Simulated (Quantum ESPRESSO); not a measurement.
## NdN: projected density-of-states run (part 1 of 3)

System: NdN (Pm-3m, 2 atoms in the cell).
Method: Kohn-Sham DFT of a periodic cell, PBE, DFT+U, JTH 2.0 PBE, spin-polarised (Quantum ESPRESSO 7.5).

The structure was built on a prototype by a generator; it need not be a known phase.

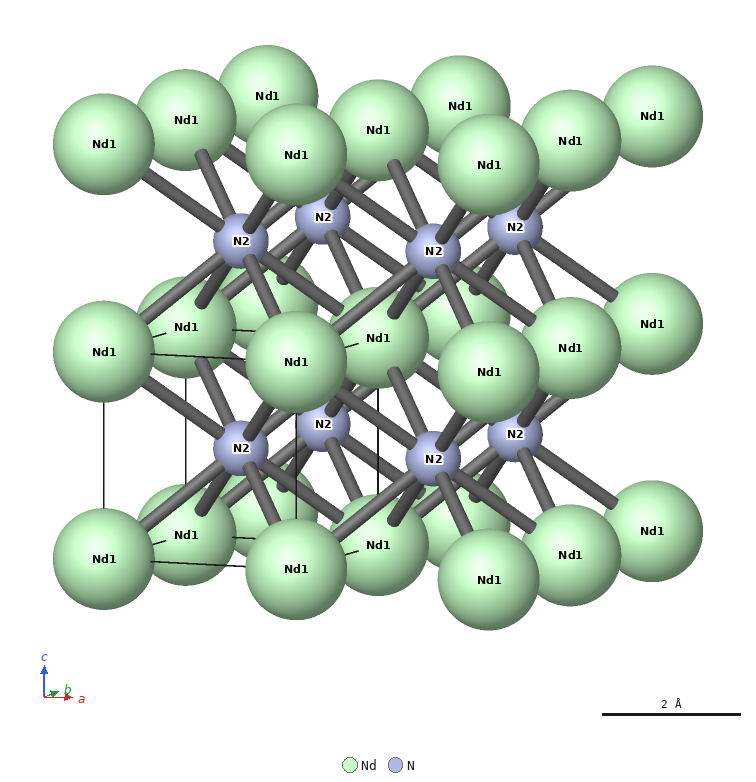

Figure 1. The input geometry (ball-and-stick view of the cell of the calculation, repeated 2 × 2 × 2, seen slightly off an axis; atoms are numbered from 1 in the order of the input).

**The input**
```
&CONTROL
  calculation = 'scf'
  prefix = 'pwscf'
  outdir = './tmp'
  pseudo_dir = './pseudo'
  tprnfor = .true.
  disk_io = 'low'
/
&SYSTEM
  ibrav = 0
  nat = 2
  ntyp = 2
  ecutwfc = 50
  ecutrho = 300
  nbnd = 19
  occupations = 'smearing'
  smearing = 'gaussian'
  degauss = 0.00367493
  nspin = 2
  starting_magnetization(1) = 0.2143
  starting_magnetization(2) = 0
  nosym = .true.
/
&ELECTRONS
  conv_thr = 5d-07
  electron_maxstep = 100
  mixing_beta = 0.3
  mixing_ndim = 12
  startingpot = 'file'
  mixing_fixed_ns = 5
/
ATOMIC_SPECIES
Nd   144.2420 Nd.GGA_PBE-JTH.UPF
N     14.0070 N.GGA_PBE-JTH.UPF
CELL_PARAMETERS angstrom
   3.0474817800    0.0000000000    0.0000000000
   0.0000000000    3.0474817800    0.0000000000
   0.0000000000    0.0000000000    3.0474817800
ATOMIC_POSITIONS crystal
Nd     0.0000000000    0.0000000000    0.0000000000
N      0.5000000000    0.5000000000    0.5000000000
K_POINTS automatic
3 3 3 0 0 0
HUBBARD {atomic}
U Nd-4f 0.001
```

**File nscf.in**
```
&CONTROL
  calculation = 'nscf'
  prefix = 'pwscf'
  outdir = './tmp'
  pseudo_dir = './pseudo'
  disk_io = 'low'
/
&SYSTEM
  ibrav = 0
  nat = 2
  ntyp = 2
  ecutwfc = 50
  ecutrho = 300
  nbnd = 19
  occupations = 'tetrahedra_opt'
  nspin = 2
  starting_magnetization(1) = 0.2143
  starting_magnetization(2) = 0
  nosym = .true.
/
&ELECTRONS
  conv_thr = 1d-08
  electron_maxstep = 100
  mixing_beta = 0.3
  mixing_ndim = 12
  startingpot = 'file'
  mixing_fixed_ns = 5
/
ATOMIC_SPECIES
Nd   144.2420 Nd.GGA_PBE-JTH.UPF
N     14.0070 N.GGA_PBE-JTH.UPF
CELL_PARAMETERS angstrom
   3.0474817800    0.0000000000    0.0000000000
   0.0000000000    3.0474817800    0.0000000000
   0.0000000000    0.0000000000    3.0474817800
ATOMIC_POSITIONS crystal
Nd     0.0000000000    0.0000000000    0.0000000000
N      0.5000000000    0.5000000000    0.5000000000
K_POINTS automatic
5 5 5 0 0 0
HUBBARD {atomic}
U Nd-4f 0.001
```

**File projwfc.in**
```
&PROJWFC
  prefix = 'pwscf'
  outdir = './tmp'
  filpdos = 'p'
  Emin = 2
  Emax = 27
  DeltaE = 0.05
/
```

**File start.in**
```
&CONTROL
  calculation = 'scf'
  prefix = 'pwscf'
  outdir = './tmp'
  pseudo_dir = './pseudo'
  disk_io = 'nowf'
/
&SYSTEM
  ibrav = 0
  nat = 2
  ntyp = 2
  ecutwfc = 50
  ecutrho = 300
  nbnd = 19
  occupations = 'smearing'
  smearing = 'gaussian'
  degauss = 0.00367493
  nspin = 2
  starting_magnetization(1) = 0.2143
  starting_magnetization(2) = 0
  nosym = .true.
/
&ELECTRONS
  conv_thr = 5d-07
  electron_maxstep = 1
  mixing_beta = 0.3
  mixing_ndim = 12
  scf_must_converge = .false.
/
ATOMIC_SPECIES
Nd   144.2420 Nd.GGA_PBE-JTH.UPF
N     14.0070 N.GGA_PBE-JTH.UPF
CELL_PARAMETERS angstrom
   3.0474817800    0.0000000000    0.0000000000
   0.0000000000    3.0474817800    0.0000000000
   0.0000000000    0.0000000000    3.0474817800
ATOMIC_POSITIONS crystal
Nd     0.0000000000    0.0000000000    0.0000000000
N      0.5000000000    0.5000000000    0.5000000000
K_POINTS automatic
3 3 3 0 0 0
HUBBARD {atomic}
U Nd-4f 0.001
```

Run as:
```bash
OMP_NUM_THREADS=1 pw.x -in start.in > start.out
cp occup.txt tmp/pwscf.save/occup.txt
OMP_NUM_THREADS=1 pw.x -in pw.in > pw.out
OMP_NUM_THREADS=1 pw.x -in nscf.in > nscf.out
OMP_NUM_THREADS=1 projwfc.x -in projwfc.in > projwfc.out
```

**Output**
```
This program is part of the open-source Quantum ESPRESSO suite
     for quantum simulation of materials; please cite
         "P. Giannozzi et al., J. Phys.:Condens. Matter 21 395502 (2009);
         "P. Giannozzi et al., J. Phys.:Condens. Matter 29 465901 (2017);
         "P. Giannozzi et al., J. Chem. Phys. 152 154105 (2020);
          URL
     in publications or presentations arising from this work. More details at

     file Nd.GGA_PBE-JTH.UPF: wavefunction(s)  6S 5P 0P 5D 0D 4F 0F renormalized
     file N.GGA_PBE-JTH.UPF: wavefunction(s)  0S 0P renormalized

     G-vector sticks info
     --------------------
     sticks:   dense  smooth     PW     G-vecs:    dense   smooth      PW
     Sum         793     517    149                16831     9093    1419

     Using Slab Decomposition

     bravais-lattice index     =            0
     lattice parameter (alat)  =       5.7589  a.u.
     unit-cell volume          =     190.9941 (a.u.)^3
     number of atoms/cell      =            2
     number of atomic types    =            2
     number of electrons       =        19.00
     number of Kohn-Sham states=           19
     kinetic-energy cutoff     =      50.0000  Ry
     charge density cutoff     =     300.0000  Ry
     scf convergence threshold =      5.0E-07
     mixing beta               =       0.3000
     number of iterations used =           12  plain     mixing
     Exchange-correlation= SLA PW PBX PBC
                           (   1   4   3   4   0   0   0)
     Hubbard projectors: atomic
     Hubbard parameters of DFT+U (Dudarev formulation) in eV:
     U(Nd-4f) =  0.0010

     Internal variables: lda_plus_u =T, lda_plus_u_kind = 0

     Internal variables: orbital_resolved =F, hub_pot_fix =F, apply_U = F

     celldm(1)=   5.758906  celldm(2)=   0.000000  celldm(3)=   0.000000
     celldm(4)=   0.000000  celldm(5)=   0.000000  celldm(6)=   0.000000

     crystal axes: (cart. coord. in units of alat)
               a(1) = (   1.000000   0.000000   0.000000 )
               a(2) = (   0.000000   1.000000   0.000000 )
               a(3) = (   0.000000   0.000000   1.000000 )

     reciprocal axes: (cart. coord. in units 2 pi/alat)
               b(1) = (  1.000000  0.000000  0.000000 )
               b(2) = (  0.000000  1.000000  0.000000 )
               b(3) = (  0.000000  0.000000  1.000000 )

     PseudoPot. # 1 for Nd read from file:
     Nd.GGA_PBE-JTH.UPF
     Pseudo is Projector augmented-wave + core cor, Zval = 14.0
     Generated using ATOMPAW code
     Shape of augmentation charge: SINC**2
     Using radial grid of 1105 points,  8 beta functions with:
                l(1) =   0
                l(2) =   0
                l(3) =   1
                l(4) =   1
                l(5) =   2
                l(6) =   2
                l(7) =   3
                l(8) =   3
     Q(r) pseudized with 0 coefficients

     PseudoPot. # 2 for N  read from file:
     N.GGA_PBE-JTH.UPF
     Pseudo is Projector augmented-wave + core cor, Zval =  5.0
     Generated using ATOMPAW code
     Shape of augmentation charge: SINC**2
     Using radial grid of  933 points,  4 beta functions with:
                l(1) =   0
                l(2) =   0
                l(3) =   1
                l(4) =   1
     Q(r) pseudized with 0 coefficients

     atomic species   valence    mass     pseudopotential
     Nd               14.00   144.24200     Nd( 1.00)
     N                 5.00    14.00700     N ( 1.00)

     Starting magnetic structure
     atomic species   magnetization
     Nd              0.214
     N               0.000

     No symmetry found

   Cartesian axes

     site n.     atom                  positions (alat units)
         1        Nd     tau(   1) = (   0.0000000   0.0000000   0.0000000  )
         2        N      tau(   2) = (   0.5000000   0.5000000   0.5000000  )

     number of k points=    14  Gaussian smearing, width (Ry)=  0.0037
                       cart. coord. in units 2pi/alat
        k(    1) = (   0.0000000   0.0000000   0.0000000), wk =   0.0370370
        k(    2) = (   0.0000000   0.0000000   0.3333333), wk =   0.0740741
        k(    3) = (   0.0000000   0.3333333   0.0000000), wk =   0.0740741
        k(    4) = (   0.0000000   0.3333333   0.3333333), wk =   0.0740741
        k(    5) = (   0.0000000   0.3333333  -0.3333333), wk =   0.0740741
        k(    6) = (   0.3333333   0.0000000   0.0000000), wk =   0.0740741
        k(    7) = (   0.3333333   0.0000000   0.3333333), wk =   0.0740741
        k(    8) = (   0.3333333   0.0000000  -0.3333333), wk =   0.0740741
        k(    9) = (   0.3333333   0.3333333   0.0000000), wk =   0.0740741
        k(   10) = (   0.3333333   0.3333333   0.3333333), wk =   0.0740741
        k(   11) = (   0.3333333   0.3333333  -0.3333333), wk =   0.0740741
        k(   12) = (   0.3333333  -0.3333333   0.0000000), wk =   0.0740741
        k(   13) = (   0.3333333  -0.3333333   0.3333333), wk =   0.0740741
        k(   14) = (   0.3333333  -0.3333333  -0.3333333), wk =   0.0740741

     Dense  grid:    16831 G-vectors     FFT dimensions: (  32,  32,  32)

     Smooth grid:     9093 G-vectors     FFT dimensions: (  25,  25,  25)

     Check: negative core charge=   -0.000038
     Generating pointlists ...
     new r_m :   0.3572 (alat units)  2.0573 (a.u.) for type    1
     new r_m :   0.3572 (alat units)  2.0573 (a.u.) for type    2

     The initial density is read from file :
     ./tmp/pwscf.save/charge-density

     Number of Hubbard iterations with fixed ns =  5

     STARTING HUBBARD OCCUPATIONS:

     =================== HUBBARD OCCUPATIONS ===================
     ------------------------ ATOM    1 ------------------------
     Tr[ns(  1)] (up, down, total) =   2.00000  1.00000  3.00000
     Atomic magnetic moment for atom   1 =   1.00000
     SPIN  1
     eigenvalues:
       0.000  0.000  0.000  0.000  0.000  1.000  1.000
     eigenvectors (columns):
       0.000  0.000  0.000  0.000  0.000  0.000  1.000
       0.000  0.000  0.000  0.000  0.000  1.000  0.000
       1.000  0.000  0.000  0.000  0.000  0.000  0.000
       0.000  1.000  0.000  0.000  0.000  0.000  0.000
       0.000  0.000  1.000  0.000  0.000  0.000  0.000
       0.000  0.000  0.000  1.000  0.000  0.000  0.000
       0.000  0.000  0.000  0.000  1.000  0.000  0.000
     occupation matrix ns (before diag.):
       1.000  0.000  0.000  0.000  0.000  0.000  0.000
       0.000  1.000  0.000  0.000  0.000  0.000  0.000
       0.000  0.000  0.000  0.000  0.000  0.000  0.000
       0.000  0.000  0.000  0.000  0.000  0.000  0.000
       0.000  0.000  0.000  0.000  0.000  0.000  0.000
       0.000  0.000  0.000  0.000  0.000  0.000  0.000
       0.000  0.000  0.000  0.000  0.000  0.000  0.000
     SPIN  2
     eigenvalues:
       0.000  0.000  0.000  0.000  0.000  0.000  1.000
     eigenvectors (columns):
       0.000  0.000  0.000  0.000  0.000  0.000  1.000
       1.000  0.000  0.000  0.000  0.000  0.000  0.000
       0.000  1.000  0.000  0.000  0.000  0.000  0.000
       0.000  0.000  1.000  0.000  0.000  0.000  0.000
       0.000  0.000  0.000  1.000  0.000  0.000  0.000
       0.000  0.000  0.000  0.000  1.000  0.000  0.000
       0.000  0.000  0.000  0.000  0.000  1.000  0.000
     occupation matrix ns (before diag.):
       1.000  0.000  0.000  0.000  0.000  0.000  0.000
       0.000  0.000  0.000  0.000  0.000  0.000  0.000
       0.000  0.000  0.000  0.000  0.000  0.000  0.000
       0.000  0.000  0.000  0.000  0.000  0.000  0.000
       0.000  0.000  0.000  0.000  0.000  0.000  0.000
       0.000  0.000  0.000  0.000  0.000  0.000  0.000
       0.000  0.000  0.000  0.000  0.000  0.000  0.000

     Number of occupied Hubbard levels =    3.0000

     Atomic wfc used for Hubbard projectors are NOT orthogonalized

     Starting wfcs are   40 randomized atomic wfcs

     Self-consistent Calculation

     iteration #  1     ecut=    50.00 Ry     beta= 0.30
     Davidson diagonalization with overlap
     ethr =  1.00E-05,  avg # of iterations =  8.0

     =================== HUBBARD OCCUPATIONS ===================
     ------------------------ ATOM    1 ------------------------
     Tr[ns(  1)] (up, down, total) =   6.64577  3.95805 10.60382
     Atomic magnetic moment for atom   1 =   2.68772
     SPIN  1
     eigenvalues:
       0.713  0.963  0.992  0.993  0.995  0.995  0.995
     eigenvectors (columns):
      -0.173  0.609  0.039  0.200  0.591 -0.117 -0.442
       0.703  0.365  0.180 -0.184  0.201 -0.190  0.480
      -0.041  0.128 -0.016 -0.066  0.228  0.937  0.217
       0.185 -0.639 -0.028 -0.279  0.667 -0.045 -0.178
       0.342 -0.098 -0.665  0.649  0.072  0.032  0.055
      -0.567 -0.029 -0.142  0.066  0.320 -0.257  0.696
       0.045 -0.246  0.709  0.646  0.080  0.053  0.092
     occupation matrix ns (before diag.):
       0.975  0.027 -0.004  0.021  0.018 -0.027  0.007
       0.027  0.852  0.007 -0.029 -0.066  0.113 -0.006
      -0.004  0.007  0.994  0.005  0.004 -0.006  0.002
       0.021 -0.029  0.005  0.972 -0.019  0.029 -0.007
       0.018 -0.066  0.004 -0.019  0.960  0.054 -0.005
      -0.027  0.113 -0.006  0.029  0.054  0.904  0.007
       0.007 -0.006  0.002 -0.007 -0.005  0.007  0.990
     SPIN  2
     eigenvalues:
       0.002  0.004  0.023  0.953  0.987  0.994  0.995
     eigenvectors (columns):
       0.513 -0.233  0.374  0.122  0.288  0.301  0.594
       0.267  0.746  0.189 -0.298 -0.382  0.318  0.029
       0.212 -0.020 -0.204 -0.228 -0.353 -0.692  0.507
      -0.653  0.235 -0.220 -0.114  0.216  0.225  0.599
       0.086  0.221 -0.311  0.866 -0.276  0.063  0.132
      -0.074 -0.531 -0.188 -0.174 -0.638  0.484  0.073
      -0.426 -0.048  0.776  0.226 -0.342 -0.199  0.080
     occupation matrix ns (before diag.):
       0.542 -0.030 -0.036  0.467  0.117 -0.015 -0.077
      -0.030  0.333 -0.007  0.039 -0.119  0.443  0.007
      -0.036 -0.007  0.906  0.098 -0.068 -0.035  0.244
       0.467  0.039  0.098  0.469 -0.058  0.036 -0.097
       0.117 -0.119 -0.068 -0.058  0.813  0.071  0.272
      -0.015  0.443 -0.035  0.036  0.071  0.671  0.085
      -0.077  0.007  0.244 -0.097  0.272  0.085  0.224

     Number of occupied Hubbard levels =   10.6038

     RESET ns to initial values (iter <= mixing_fixed_ns)

     total energy              =    -544.87400243 Ry
     estimated scf accuracy    <      37.11754284 Ry

     total magnetization       =     2.75 Bohr mag/cell
     absolute magnetization    =     2.75 Bohr mag/cell

     iteration #  2     ecut=    50.00 Ry     beta= 0.30
     Davidson diagonalization with overlap
     ethr =  1.00E-02,  avg # of iterations =  5.1

     RESET ns to initial values (iter <= mixing_fixed_ns)

     total energy              =    -568.02623691 Ry
     estimated scf accuracy    <      20.05800164 Ry

     total magnetization       =     0.41 Bohr mag/cell
     absolute magnetization    =     0.41 Bohr mag/cell

     iteration #  3     ecut=    50.00 Ry     beta= 0.30
     Davidson diagonalization with overlap
     ethr =  1.00E-02,  avg # of iterations =  2.9

     RESET ns to initial values (iter <= mixing_fixed_ns)

     total energy              =    -568.89532996 Ry
     estimated scf accuracy    <       7.53589158 Ry

     total magnetization       =     0.41 Bohr mag/cell
     absolute magnetization    =     0.41 Bohr mag/cell

     iteration #  4     ecut=    50.00 Ry     beta= 0.30
     Davidson diagonalization with overlap
     ethr =  1.00E-02,  avg # of iterations =  1.0

     RESET ns to initial values (iter <= mixing_fixed_ns)

     total energy              =    -567.07274294 Ry
     estimated scf accuracy    <       7.71573795 Ry

     total magnetization       =     0.41 Bohr mag/cell
     absolute magnetization    =     0.41 Bohr mag/cell

     iteration #  5     ecut=    50.00 Ry     beta= 0.30
     Davidson diagonalization with overlap
     ethr =  1.00E-02,  avg # of iterations =  1.6

     RESET ns to initial values (iter <= mixing_fixed_ns)

     total energy              =    -560.88304862 Ry
     estimated scf accuracy    <       5.08564691 Ry

     total magnetization       =     0.34 Bohr mag/cell
     absolute magnetization    =     0.34 Bohr mag/cell

     iteration #  6     ecut=    50.00 Ry     beta= 0.30
     Davidson diagonalization with overlap
     ethr =  1.00E-02,  avg # of iterations =  3.0

     total energy              =    -567.68305633 Ry
     estimated scf accuracy    <      50.57465512 Ry

     total magnetization       =     3.00 Bohr mag/cell
     absolute magnetization    =     3.00 Bohr mag/cell

     iteration #  7     ecut=    50.00 Ry     beta= 0.30
     Davidson diagonalization with overlap
     ethr =  1.00E-02,  avg # of iterations =  2.0

     total energy              =    -569.16240664 Ry
     estimated scf accuracy    <      21.14317585 Ry

     total magnetization       =     5.00 Bohr mag/cell
     absolute magnetization    =     5.00 Bohr mag/cell

     iteration #  8     ecut=    50.00 Ry     beta= 0.30
     Davidson diagonalization with overlap
     ethr =  1.00E-02,  avg # of iterations =  1.0

     total energy              =    -569.16793003 Ry
     estimated scf accuracy    <      21.64434302 Ry

     total magnetization       =     5.00 Bohr mag/cell
     absolute magnetization    =     5.00 Bohr mag/cell

     iteration #  9     ecut=    50.00 Ry     beta= 0.30
     Davidson diagonalization with overlap
     ethr =  1.00E-02,  avg # of iterations =  1.0

     total energy              =    -569.16133631 Ry
     estimated scf accuracy    <      21.63006752 Ry

     total magnetization       =     5.00 Bohr mag/cell
     absolute magnetization    =     5.00 Bohr mag/cell

     iteration # 10     ecut=    50.00 Ry     beta= 0.30
     Davidson diagonalization with overlap
     ethr =  1.00E-02,  avg # of iterations =  1.0
```

The Quantum ESPRESSO run behind this (2 atoms in its input) took 2.3 min (wall time) on one thread of Arm Neoverse V2. The host was shared, so the time is rough.
